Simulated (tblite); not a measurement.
```xyz
23
charge 0, multiplicity 1
C    -2.0358    0.2413    0.9189
N    -1.6759    0.0015   -0.4577
C    -2.7670    0.2296   -1.3689
Si   -0.0623   -0.0244   -1.0524
N     0.9795   -0.4212    0.2606
C     1.5033   -1.7447    0.4673
C     1.5949    0.6160    1.0860
B     2.8919    1.1368    0.3156
Cl    4.3172    0.1821    0.2198
Cl    2.8534    2.6066   -0.5741
H    -1.1966   -0.0117    1.5599
H    -2.8897   -0.3858    1.1933
H    -2.3150    1.2880    1.0920
H    -3.6308   -0.3753   -1.0795
H    -3.0745    1.2821   -1.3813
H    -2.4614   -0.0494   -2.3731
H     0.0199   -1.0963   -2.0484
H     0.3721    1.2490   -1.6476
H     1.3960   -2.0326    1.5190
H     0.9444   -2.4458   -0.1445
H     2.5625   -1.8201    0.2011
H     0.8627    1.4133    1.2305
H     1.8064    0.1880    2.0734
```

What structure does this define?

Formula C4H13BCl2N2Si. As SMILES it reads `CN(C)[SiH2]N(C)CB(Cl)Cl`. It has no ring. Among its groups: Si–H bond, Si–N bond. This geometry has C1 symmetry. Coordination, clear cases only: 4 C tetrahedral; 1 Si tetrahedral; 1 N trigonal planar; 1 B trigonal planar.

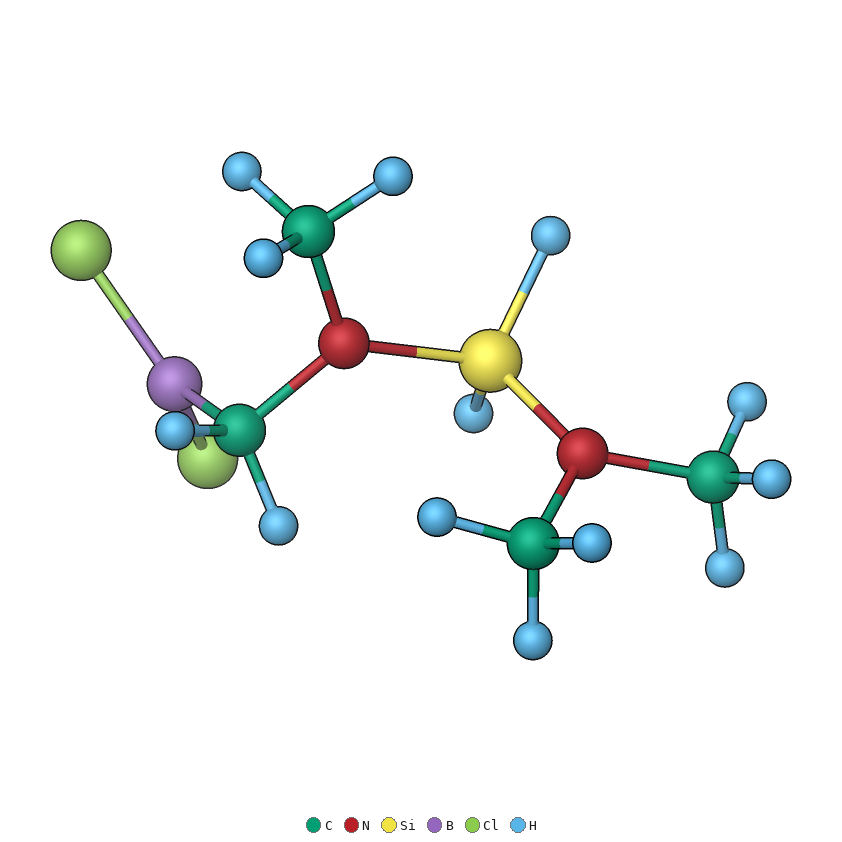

Simulated data, not a measurement (program: tblite).

The GFN2-xTB harmonic vibrations run behind this (23 atoms in its input) took 1.6 s (wall time) on one thread of Arm Neoverse V1, with a peak memory of 0.18 GiB. The host was shared, so the time is rough.
